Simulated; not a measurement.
# SiNi: magnetic states, part 2 of 3

This session on SiNi sets out to relax the cell, then find which magnetic order is lowest.

DFT PBE, scalar-relativistic, plane waves, PAW for the base; runs at other levels say so in their headings and inputs. Earlier steps stand in the parts before. Steps at another level of theory say so in their titles or inputs.

## (3) The relaxation

File input.yaml:

```yaml
crystal:
  lattice:
    - [1.8156798522, 1.8156798522, 3.6313597043]
    - [1.8156798522, 3.6313597043, 1.8156798522]
    - [3.6313597043, 1.8156798522, 1.8156798522]
  atoms:
    - { symbol: Ni, position: [0.0, 0.0, 0.0] }
    - { symbol: Si, position: [0.5, 0.5, 0.5] }
basis:
  ecutwfc: 420
kpoints:
  mp_grid: { grid: [18, 18, 18] }
hamiltonian:
  xc: pbe
scf:
  occupations: { method: gaussian, width: 0.1 }
output:
  forces: true
  stress: true
  eigenvalues: true
  write_density: true
  write_potential: true
  elf: true
  volumetric_format: npy
relax:
  adjacent_minimum: "off"
  f_tol: 0.01
  max_steps: 80
  cell: { stress_tol: 0.05 }
```

Command:

```sh
dft run input.yaml --threads 1 --pin off --max-ram 2560MiB --backend cpu --events-out ev --progress --plain --runs-dir out
```

Log:

```text
Warning: RAYON_NUM_THREADS=1 ignored (pool sized by the plan → 1); use --threads N
basis.fft_grid_basis auto: the FFT boxes are laid along the combinations [[1, -1, 0], [0, 1, 0], [0, -1, 1]] of the cell's own vectors, 2.568, 4.447 and 2.568 Å long. The dense box has 18×30×18 points. Along the cell's own vectors, as sized, it would have 30×30×30, 2.78 times as many. Of the 12 symmetry operations that the crystal satisfies within crystal.symmetry.tolerance (time reversal apart; of a slab, those that keep its plane) the dense box along the cell's own vectors carries 12, and the one as laid loses 8 of those. basis.fft_grid_basis: typed keeps the cell's own vectors: state it where this run's energies or levels are differenced outside the engine with another run's, or held beside a run that keeps those vectors. Those combinations have planes normal to reciprocal vector 3, as the cell's own vectors have. Each planar average written beside output.write_density, output.write_potential has a row for each plane of the box: 18. The volumetric files lie along those combinations, not along the cell's own vectors: a cube or XSF file states them, and fields.json those of NumPy files.
Engine: dft, x86_64-unknown-linux-gnu
Pseudopotentials: kind: paw
Pseudopotential: Ni, paw, valence charge 18, recommended cutoff 420 eV (normal), Ni.paw
Pseudopotential: Si, paw, valence charge 4, recommended cutoff 420 eV (normal), Si.paw
Functional definition: PBE
  parameter kappa = 0.804
  parameter beta = 0.06672455060314922
  exchange = pbe_x(kappa = kappa, mu = beta*pi^2/3)
  correlation = pbe_c(beta = beta)
Crystal: 2 atoms, lattice volume = 23.943 Å³
Basis set: ecut = 420 eV, 501 PW (Γ), FFT grids on a1−a2, a2, −a2+a3, exchange–correlation on 36×60×36 points (8 copies of the dense FFT grid, shifted against one another)
Bands: 15, of which v1, the nominal top of the filled ones, is band 11 counted from 1 (10 counted from 0)
Symmetry: 12 space group operations
Space group: R-3m (ITA 166), of the structure as read, at distance tolerance 2.9e-5 Å
k-points: 580 of 5832
Non-local potential: Ni, projectors of the file, l = 0: 3, l = 1: 2, l = 2: 3, l = 3: 1
Non-local potential: Si, projectors of the file, l = 0: 2, l = 1: 2, l = 2: 2
PAW form: soft (Blöchl's): semilocal exchange-correlation on the pseudo side does not see the compensation charge
PAW one-centre angular grid: Ni, 590 points (default); XC on 64 Gauss nodes
PAW one-centre angular grid: Si, 110 points (default); XC on 64 Gauss nodes
Initial density: superposition of atomic densities (neutral atoms: chi_scale 0, normalization atom), corrected by the library's trained network
Initial wavefunctions: pseudopotential atomic-orbital guess
Functional: x = pbe(κ = 0.804, μ = 0.2195149727645171), c = pbe(β = 0.06672455060314922)
SCF iter   1: F=—  HF=-6475.855402 eV  |F-HF|=—  |Δ(HF+E_count)|=         —  Δρ=9.59e-3  dr2=1.57e-2  ethr=1.77e-3  ⟨swp⟩=4.9  Hψ=44401  notcnv=0
preconditioner: auto → none  [metal: Δε(μ)=0.005 eV  Ē_g=8.749 eV  σ=0.100 eV  W_gap=0.03  n_scr=2 (ndim 8)  ℏωp=28.4 eV  f_vac=0.000  D(μ)=0.69/eV (n_scr^D=2)  sad-step TF]
SCF iter   2: F=—  HF=-6475.854566 eV  |F-HF|=—  |Δ(HF+E_count)|=   8.36e-4  Δρ=4.56e-3  dr2=4.15e-3  ethr=7.12e-5  ⟨swp⟩=1.0  Hψ=13346  notcnv=0
SCF iter   3: F=—  HF=-6475.854159 eV  |F-HF|=—  |Δ(HF+E_count)|=   4.06e-4  Δρ=1.44e-3  dr2=2.89e-4  ethr=1.88e-5  ⟨swp⟩=1.0  Hψ=8701  notcnv=0
SCF iter   4: F=—  HF=-6475.854114 eV  |F-HF|=—  |Δ(HF+E_count)|=   4.49e-5  Δρ=1.19e-4  dr2=3.76e-6  ethr=1.32e-6  ⟨swp⟩=2.2  Hψ=12725  notcnv=0
SCF iter   5: F=—  HF=-6475.854102 eV  |F-HF|=—  |Δ(HF+E_count)|=   1.19e-5  Δρ=3.31e-5  dr2=8.23e-8  ethr=1.71e-8  ⟨swp⟩=2.1  Hψ=14194  notcnv=0
SCF iter   6: F=-6475.854102 eV  HF=-6475.854102 eV  |F-HF|=2.91e-9  |Δ(HF+E_count)|=   6.13e-8  Δρ=8.61e-6  dr2=1.03e-8  ethr=3.74e-10  ⟨swp⟩=9.0  Hψ=62235  notcnv=0
SCF 1 converged in 6 iterations: F = -6475.854102 eV  dr2 = 1.03e-8
relax step   1: F+E_penalty+E_count = -6475.85410238 eV  Δ(F+E_penalty+E_count) = +0.000e0 eV  max|allowed force component| = 1.643e-30 eV/Å  Δτ_max = 0.0000 Å  P = -6.327 GPa  Ω = 23.943 Å³  (6 SCF iters, dr2 threshold 1.00e-7 eV, accepted)
Crystal: 2 atoms, lattice volume = 23.426 Å³
Basis set: ecut = 420 eV, 475 PW (Γ), FFT grids on a1−a2, a2, −a2+a3, exchange–correlation on 36×60×36 points (8 copies of the dense FFT grid, shifted against one another)
Initial density: handed on by an earlier stage of this run
Initial wavefunctions: those handed on with the density
iter 1 solved again at ethr=4.63e-5 eV; its pass at ethr=3.10e-3 eV (dr2=1.02e-2 eV) is discarded
SCF iter   1: F=—  HF=-6476.078571 eV  |F-HF|=—  |Δ(HF+E_count)|=         —  Δρ=8.39e-3  dr2=1.02e-2  ethr=4.63e-5  ⟨swp⟩=1.9  Hψ=63150  notcnv=0
preconditioner: auto → none  [metal: Δε(μ)=0.015 eV  Ē_g=9.002 eV  σ=0.100 eV  W_gap=0.08  n_scr=2 (ndim 8)  ℏωp=28.7 eV  f_vac=0.000  D(μ)=0.78/eV (n_scr^D=2)]
SCF iter   2: F=—  HF=-6476.075526 eV  |F-HF|=—  |Δ(HF+E_count)|=   3.05e-3  Δρ=3.15e-3  dr2=1.37e-3  ethr=4.63e-5  ⟨swp⟩=2.4  Hψ=12561  notcnv=0
SCF iter   3: F=—  HF=-6476.075138 eV  |F-HF|=—  |Δ(HF+E_count)|=   3.88e-4  Δρ=1.03e-3  dr2=1.29e-4  ethr=6.21e-6  ⟨swp⟩=2.2  Hψ=11900  notcnv=0
SCF iter   4: F=—  HF=-6476.075104 eV  |F-HF|=—  |Δ(HF+E_count)|=   3.40e-5  Δρ=1.16e-4  dr2=8.11e-7  ethr=5.86e-7  ⟨swp⟩=2.1  Hψ=12956  notcnv=0
iter 5 did not close the SCF: its close was put off for the readings that it lacked (scf_convergence_deferred on its scf_iter line)
SCF iter   5: F=-6476.075104 eV  HF=-6476.075104 eV  |F-HF|=1.46e-9  |Δ(HF+E_count)|=   3.58e-7  Δρ=9.91e-6  dr2=6.84e-9  ethr=3.69e-9  ⟨swp⟩=2.4  Hψ=14705  notcnv=0
SCF iter   6: F=-6476.075104 eV  HF=-6476.075104 eV  |F-HF|=3.09e-11  |Δ(HF+E_count)|=   2.91e-9  Δρ=1.62e-6  dr2=1.69e-10  ethr=3.11e-11  ⟨swp⟩=7.3  Hψ=66157  notcnv=0
SCF 2 converged in 6 iterations: F = -6476.075104 eV  dr2 = 1.69e-10
relax step   2: F+E_penalty+E_count = -6476.07510445 eV  Δ(F+E_penalty+E_count) = -2.210e-1 eV  max|allowed force component| = 8.835e-29 eV/Å  Δτ_max = 0.0000 Å  P = -4.245 GPa  Ω = 23.426 Å³  energy of the carried Pulay correction = +1.497e-4 eV  (6 SCF iters, dr2 threshold 2.00e-7 eV, accepted)
Crystal: 2 atoms, lattice volume = 22.745 Å³
Basis set: ecut = 420 eV, 445 PW (Γ), FFT grids on a1−a2, a2, −a2+a3, exchange–correlation on 36×60×36 points (8 copies of the dense FFT grid, shifted against one another)
iter 1 solved again at ethr=4.54e-5 eV; its pass at ethr=3.10e-3 eV (dr2=9.99e-3 eV) is discarded
SCF iter   1: F=—  HF=-6476.196674 eV  |F-HF|=—  |Δ(HF+E_count)|=         —  Δρ=8.53e-3  dr2=9.89e-3  ethr=4.54e-5  ⟨swp⟩=2.1  Hψ=68343  notcnv=0
preconditioner: auto → none  [metal: Δε(μ)=0.015 eV  Ē_g=9.327 eV  σ=0.100 eV  W_gap=0.08  n_scr=2 (ndim 8)  ℏωp=29.1 eV  f_vac=0.000  D(μ)=0.73/eV (n_scr^D=2)]
SCF iter   2: F=—  HF=-6476.194584 eV  |F-HF|=—  |Δ(HF+E_count)|=   2.09e-3  Δρ=2.58e-3  dr2=9.05e-4  ethr=4.49e-5  ⟨swp⟩=2.3  Hψ=12821  notcnv=0
SCF iter   3: F=—  HF=-6476.194329 eV  |F-HF|=—  |Δ(HF+E_count)|=   2.56e-4  Δρ=9.04e-4  dr2=1.00e-4  ethr=4.11e-6  ⟨swp⟩=2.4  Hψ=12804  notcnv=0
SCF iter   4: F=—  HF=-6476.194301 eV  |F-HF|=—  |Δ(HF+E_count)|=   2.73e-5  Δρ=8.85e-5  dr2=5.36e-7  ethr=4.55e-7  ⟨swp⟩=2.3  Hψ=14726  notcnv=0
iter 5 did not close the SCF: its close was put off for the readings that it lacked (scf_convergence_deferred on its scf_iter line)
SCF iter   5: F=-6476.194302 eV  HF=-6476.194302 eV  |F-HF|=1.28e-8  |Δ(HF+E_count)|=   9.10e-8  Δρ=1.06e-5  dr2=1.44e-8  ethr=2.44e-9  ⟨swp⟩=2.6  Hψ=16069  notcnv=0
SCF iter   6: F=-6476.194302 eV  HF=-6476.194302 eV  |F-HF|=1.09e-11  |Δ(HF+E_count)|=   4.82e-9  Δρ=1.21e-6  dr2=1.21e-10  ethr=6.54e-11  ⟨swp⟩=8.3  Hψ=72048  notcnv=0
SCF 3 converged in 6 iterations: F = -6476.194302 eV  dr2 = 1.21e-10
relax step   3: F+E_penalty+E_count = -6476.19430151 eV  Δ(F+E_penalty+E_count) = -1.192e-1 eV  max|allowed force component| = 6.311e-30 eV/Å  Δτ_max = 0.0000 Å  P = +1.591 GPa  Ω = 22.745 Å³  energy of the carried Pulay correction = +3.458e-4 eV  (6 SCF iters, dr2 threshold 2.00e-7 eV, accepted)
[... 12 lines left out ...]
relax step   4: F+E_penalty+E_count = -6476.20970152 eV  Δ(F+E_penalty+E_count) = -1.540e-2 eV  max|allowed force component| = 1.841e-30 eV/Å  Δτ_max = 0.0000 Å  P = +0.260 GPa  Ω = 23.088 Å³  energy of the carried Pulay correction = +2.621e-4 eV  (6 SCF iters, dr2 threshold 2.00e-7 eV, accepted)
[... 12 lines left out ...]
relax step   5: F+E_penalty+E_count = -6476.21004564 eV  Δ(F+E_penalty+E_count) = -3.441e-4 eV  max|allowed force component| = 1.473e-29 eV/Å  Δτ_max = 0.0000 Å  P = -0.195 GPa  Ω = 23.119 Å³  energy of the carried Pulay correction = +2.527e-4 eV  (6 SCF iters, dr2 threshold 2.00e-7 eV, accepted)
[... 13 lines left out ...]
relax step   6: F+E_penalty+E_count = -6476.21006766 eV  Δ(F+E_penalty+E_count) = -2.203e-5 eV  max|allowed force component| = 5.049e-29 eV/Å  Δτ_max = 0.0000 Å  P = -0.003 GPa  Ω = 23.095 Å³  energy of the carried Pulay correction = +2.592e-4 eV  (6 SCF iters, dr2 threshold 1.57e-7 eV, accepted)
[... 10 lines left out ...]
relax step   7: F+E_penalty+E_count = -6476.21004888 eV  Δ(F+E_penalty+E_count) = +1.879e-5 eV  max|allowed force component| = 1.683e-29 eV/Å  Δτ_max = 0.0000 Å  P = +0.053 GPa  Ω = 23.095 Å³  stress off target by 8.21e-2 GPa  SCF on the basis re-selected at this cell (its energy is not comparable with the rows above)  (6 SCF iters)
[... 14 lines left out ...]
relax step   8: F+E_penalty+E_count = -6476.21004954 eV  Δ(F+E_penalty+E_count) = -6.651e-7 eV  max|allowed force component| = 1.893e-29 eV/Å  Δτ_max = 0.0000 Å  P = +0.002 GPa  Ω = 23.103 Å³  energy of the carried Pulay correction = -2.492e-6 eV  (6 SCF iters, accepted)
iter 1 solved again at ethr=2.34e-7 eV; its pass at ethr=3.10e-3 eV (dr2=5.14e-5 eV) is discarded
SCF iter   1: F=—  HF=-6476.210049 eV  |F-HF|=—  |Δ(HF+E_count)|=         —  Δρ=1.87e-6  dr2=5.66e-10  ethr=2.34e-7  ⟨swp⟩=3.2  Hψ=66593  notcnv=0
eigensolver tolerance schedule: the retry pair's looser diagonalisation over-reported the residual by 90825.99 of it (diagonalisation noise at an unbounded share of the residual, at the tolerance the schedule requests for it); recorded, not acted on — ethr = c·dr2/N_el stays at c = 1.0e-1
SCF iter   2: F=—  HF=-6476.210052 eV  |F-HF|=—  |Δ(HF+E_count)|=   2.92e-6  Δρ=1.12e-6  dr2=1.98e-10  ethr=2.57e-12  ⟨swp⟩=3.2  Hψ=20338  notcnv=0
SCF iter   3: F=—  HF=-6476.210052 eV  |F-HF|=—  |Δ(HF+E_count)|=  5.46e-12  Δρ=6.28e-7  dr2=6.24e-11  ethr=1.00e-12  ⟨swp⟩=1.0  Hψ=8700  notcnv=0
iter 4 did not close the SCF: its close was put off for the readings that it lacked (scf_convergence_deferred on its scf_iter line)
SCF iter   4: F=-6476.210052 eV  HF=-6476.210052 eV  |F-HF|=9.09e-13  |Δ(HF+E_count)|=  9.09e-13  Δρ=5.94e-8  dr2=6.31e-13  ethr=1.00e-12  ⟨swp⟩=1.0  Hψ=8700  notcnv=0
iter 5 did not close the SCF: its close was put off for the readings that it lacked (scf_convergence_deferred on its scf_iter line)
SCF iter   5: F=-6476.210052 eV  HF=-6476.210052 eV  |F-HF|=9.09e-13  |Δ(HF+E_count)|=  9.09e-13  Δρ=5.66e-8  dr2=5.98e-13  ethr=1.00e-12  ⟨swp⟩=1.0  Hψ=8700  notcnv=0
iter 6 did not close the SCF: its close was put off for the readings that it lacked (scf_convergence_deferred on its scf_iter line)
SCF iter   6: F=-6476.210052 eV  HF=-6476.210052 eV  |F-HF|=0.00e0  |Δ(HF+E_count)|=  9.09e-13  Δρ=1.04e-8  dr2=1.90e-14  ethr=1.00e-12  ⟨swp⟩=1.0  Hψ=8700  notcnv=0
iter 7 did not close the SCF: its close was put off for the readings that it lacked (scf_convergence_deferred on its scf_iter line)
SCF iter   7: F=-6476.210052 eV  HF=-6476.210052 eV  |F-HF|=9.09e-13  |Δ(HF+E_count)|=    0.00e0  Δρ=4.06e-9  dr2=3.26e-15  ethr=1.00e-12  ⟨swp⟩=1.0  Hψ=8700  notcnv=0
SCF iter   8: F=-6476.210052 eV  HF=-6476.210052 eV  |F-HF|=9.09e-13  |Δ(HF+E_count)|=  1.82e-12  Δρ=1.69e-9  dr2=5.23e-16  ethr=1.00e-12  ⟨swp⟩=2.1  Hψ=24327  notcnv=0
SCF 9 converged in 8 iterations: F = -6476.210052 eV  dr2 = 5.23e-16
relax step   9: F+E_penalty+E_count = -6476.21005178 eV  Δ(F+E_penalty+E_count) = -2.237e-6 eV  max|allowed force component| = 5.469e-29 eV/Å  Δτ_max = 0.0000 Å  P = +0.002 GPa  Ω = 23.103 Å³  stress off target by 3.06e-3 GPa  SCF on the basis re-selected at this cell (its energy is not comparable with the rows above)  (8 SCF iters)
basis re-selected at this cell: Δ(F+E_penalty+E_count) = -2.237e-6 eV, ΔP = +0.000 GPa vs the last step (what re-selecting the basis moved, of the pressure what is left beyond the Pulay correction that the steps carried, after the strain that the cell walked since its last selection, with what the two solves' SCF thresholds leave and, on support functions, any second-order correction that the steps lacked; it is no measure of the basis error at this ecutwfc). This SCF's stress stands 3.06e-3 GPa from its target on what of the cell is left free (relax.cell.stress_tol is 5.00e-2 GPa) and its largest allowed force component is 5.47e-29 eV/Å (relax.f_tol is 1.00e-2 eV/Å): within both
SCF converged after 8 iterations
Free energy (F): -6476.210052 eV
Harris-Foulkes:  -6476.210052 eV  (|F-HF|=9.09e-13)
Internal energy: -6476.205762 eV  (E = F + TS)
E sigma→0 (E₀):  -6476.207907 eV
Entropy (-TS):   -0.004290 eV (-2.145 meV/atom)
Fermi energy:    15.660353 eV
--- Per-component energies (eV) ---
  E_band       = -300.695693
  E_kinetic    = 328.175095
  E_local      = -4445.993864  (includes V_loc(G=0)·N_el)
  E_nonlocal   = 661.124635
  E_hartree    = 1922.848367
  E_xc         = -142.258346
  E_vxc        = -159.215944  (∫ρ·V_xc dr)
  E_paw        = -2143.811376  (= ΣΔE_a)
  E_vpaw       = -530.482850  (= ΣTr[D̂ρ^β])
  E_aug_tail   = 0.000499  (compensation charges beyond the density's cutoff)
  E_ewald      = -2656.290772
  E_smearing   = -0.004290  (= −TS)
  E_closure    = 0.000000  (closes the sum)
  Σ components = -6476.210052   (vs F -6476.210052, Δ=0.00e0)
--- Forces (eV/Å), atoms counted from 1 ---
  atom   1  Ni     0.00000000    -0.00000000     0.00000000
  atom   2  Si    -0.00000000     0.00000000     0.00000000
  max |Σ_I F_I| component: 7.57e-29 eV/Å
--- Stress (GPa, compression-positive) ---
        0.001755      -0.001304      -0.001304
       -0.001304       0.001755      -0.001304
       -0.001304      -0.001304       0.001755
  P = ⅓ Tr σ = 0.0018 GPa (0.018 kbar)
--- Band table (eV; the first three rows and the last of 580) ---
  k-point 0: bands = ["-87.9558", "-48.6138", "-48.1969", "-48.1969", "1.9011", "11.1981", "12.0658", "13.4010", "13.4010", "13.7747", "13.7747", "17.7615", "25.9099", "25.9099", "28.5229"]
  k-point 1: bands = ["-87.9555", "-48.6135", "-48.1992", "-48.1975", "1.9888", "11.2202", "12.0280", "13.3861", "13.4346", "13.7609", "13.8742", "17.8114", "25.0581", "25.5399", "28.2101"]
  k-point 2: bands = ["-87.9548", "-48.6127", "-48.2058", "-48.1992", "2.2511", "11.2598", "11.9809", "13.3088", "13.5266", "13.7273", "14.1528", "17.9676", "23.2839", "24.8484", "27.5062"]
  k-point 579: bands = ["-87.9557", "-48.6147", "-48.1970", "-48.1970", "3.2780", "6.8679", "12.6108", "13.3623", "13.3623", "13.8615", "13.8615", "24.6957", "26.5421", "26.5421", "27.3537"]
--- Relaxed structure (7 steps of the walk, 7 accepted, 2 SCFs on fresh bases) ---
  F+E_penalty+E_count = -6476.21005178 eV   max|allowed force component| = 5.469e-29 eV/Å   (the final SCF, on the basis selected at the relaxed cell)
  cell:  # Å, volume = 23.1034 Å³
    - [1.5158852884094107, 1.5158852884094107, 3.409731456337506]
    - [1.5158852884094107, 3.409731456337506, 1.5158852884094107]
    - [3.409731456337506, 1.5158852884094107, 1.5158852884094107]
  atoms:
    - { symbol: Ni, position: [-6.629506924362828e-36, -2.3645241364510054e-34, 2.2319339979637496e-34] }
    - { symbol: Si, position: [0.49999999999999956, 0.49999999999999983, 0.49999999999999983] }
```

Wall time 2.7 min (1 thread of Intel Xeon Platinum 8259CL at 2.50GHz (Skylake/Cascade Lake), shared host); peak memory 0.57 GiB.

The steps of the relaxation:

```csv
step,energy from step 1 (eV/cell),largest force component (eV/Å),pressure (GPa),volume (Å³)
1,0.0000,0.0000,-6.33,23.94
2,-0.2210,0.0000,-4.25,23.43
3,-0.3402,0.0000,1.59,22.74
4,-0.3556,0.0000,0.26,23.09
5,-0.3559,0.0000,-0.19,23.12
6,-0.3560,0.0000,0.00,23.09
7,-0.3559,0.0000,0.05,23.09
8,-0.3559,0.0000,0.00,23.10
9,-0.3560,0.0000,0.00,23.10
```

Step 1 is the start. Steps 7, 9 each repeat the geometry before them on a plane-wave basis chosen anew, so the energy can jump there without any move.

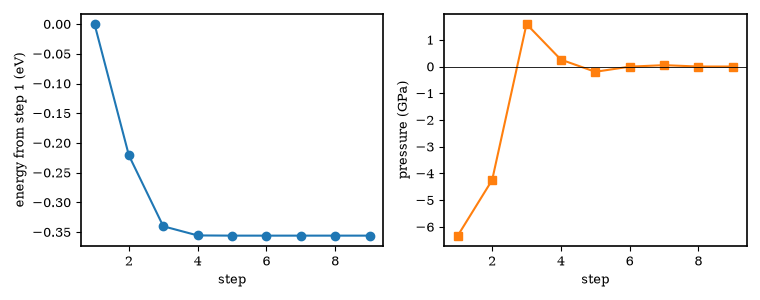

Energy and pressure along the relaxation.

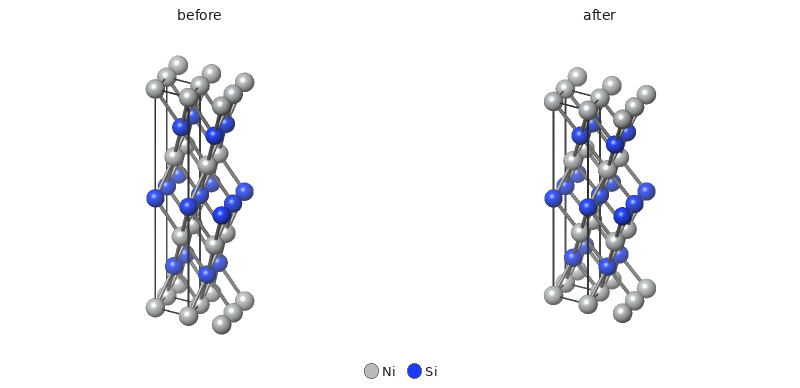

Before and after, at one scale.

Lengths and angles in the start's conventional setting:

|  | before | after | change |
| --- | --- | --- | --- |
| a (Å) | 2.568 | 2.678 | +4.3 % |
| b (Å) | 2.568 | 2.678 | +4.3 % |
| c (Å) | 12.579 | 11.157 | -11.3 % |
| volume (Å³/atom) | 11.97 | 11.55 | -3.5 % |
| shortest distance (Å) | 2.568 | 2.418 | -5.8 % |
| space group (0.01 Å) | R-3m | R-3m | same |

The run keeps the 12 symmetry operations of the start, so it could not have lowered the symmetry.

Axes a, b and c in the maps are those of this run's conventional cell (a, b, c = 2.678, 2.678, 11.157 Å).

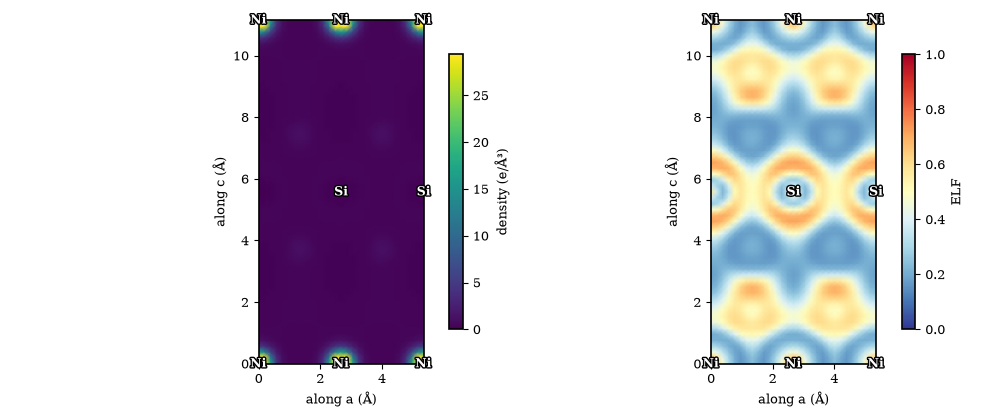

Density (left) and ELF (right) in a lattice plane of the grid's cell (edges 2.68 and 11.16 Å, at 0.000 of the third edge), which holds Ni and Si. Only atoms in the plane are labelled; the density scale stops at 29.39 e/Å³. Both are smooth fields of the valence electrons: close to the nuclei they are not physical.

Outside the cores ELF peaks at 0.72 beside Si, off the lines to its neighbours, 0.9 Å from Si; 0.72 on the Si–Ni line, 0.9 Å from Si.

## (4) Start: large parallel starting moments

File input.yaml:

```yaml
crystal:
  lattice:
    - [1.5158852884, 1.5158852884, 3.4097314563]
    - [1.5158852884, 3.4097314563, 1.5158852884]
    - [3.4097314563, 1.5158852884, 1.5158852884]
  atoms:
    - { symbol: Ni, position: [0.0, 0.0, 0.0], spin: 2.5 }
    - { symbol: Si, position: [0.5, 0.5, 0.5] }
basis:
  ecutwfc: 420
kpoints:
  mp_grid: { grid: [18, 18, 18] }
hamiltonian:
  xc: pbe
scf:
  occupations: { method: gaussian, width: 0.1 }
  lower_state_search: "off"
output:
  forces: true
  stress: true
  eigenvalues: true
  populations: true
magnetization:
  spin_polarized: true
```

Command:

```sh
dft run input.yaml --threads 1 --pin off --max-ram 2560MiB --backend cpu --events-out ev --progress --plain --runs-dir out
```

Log, shortened:

```text
Warning: RAYON_NUM_THREADS=1 ignored (pool sized by the plan → 1); use --threads N
[...]
[... 4 set-up lines as earlier in the session ...]
[...]
Crystal: 2 atoms, lattice volume = 23.103 Å³
Basis set: ecut = 420 eV, 439 PW (Γ), FFT grids on a1−a3, a2−a3, a3, exchange–correlation on 36×36×54 points (8 copies of the dense FFT grid, shifted against one another)
[...]
WARN: the starting moments were not kept: the SCF closed with an absolute magnetisation of 1.0e-6 μB, where they sum to 2.5 μB in size (1 site). That is at most 0.1 of that sum. Measured as dr2_m measures the in/out step, that magnetisation stands 1.2e-12 eV from none, at or under the [...]
--- Stress (GPa, compression-positive) ---
        0.001761      -0.001304      -0.001304
       -0.001304       0.001761      -0.001304
       -0.001304      -0.001304       0.001761
  P = ⅓ Tr σ = 0.0018 GPa (0.018 kbar)
--- Band table (eV; the first three rows and the last of 1160) ---
  k-point 0 ↑: bands = ["-87.9558", "-48.6138", "-48.1969", "-48.1969", "1.9010", "11.1981", "12.0658", "13.4010", "13.4010", "13.7747", "13.7747", "17.7615", "25.9099", "25.9099", "28.5229", "28.5229", "32.3058"]
[...]
--- Löwdin populations: 2 sites ---
  site symbol       q [e]    m [muB]
     0     Ni     17.5287    -0.0000
     1     Si      4.2052     0.0000
  spilling = 0.012096 (of n_electrons = 22.000000)
```

Run time: 63 s. Hardware: 1 thread of Intel Xeon Platinum 8259CL at 2.50GHz (Skylake/Cascade Lake), shared host; peak memory 0.67 GiB.

Read-out: -3238.1040 eV/atom at zero smearing, pressure 0.00 GPa and no gap on the mesh. The moments have vanished. The log warns that the starting moments were lost.

(Continued in part 3 of 3.)
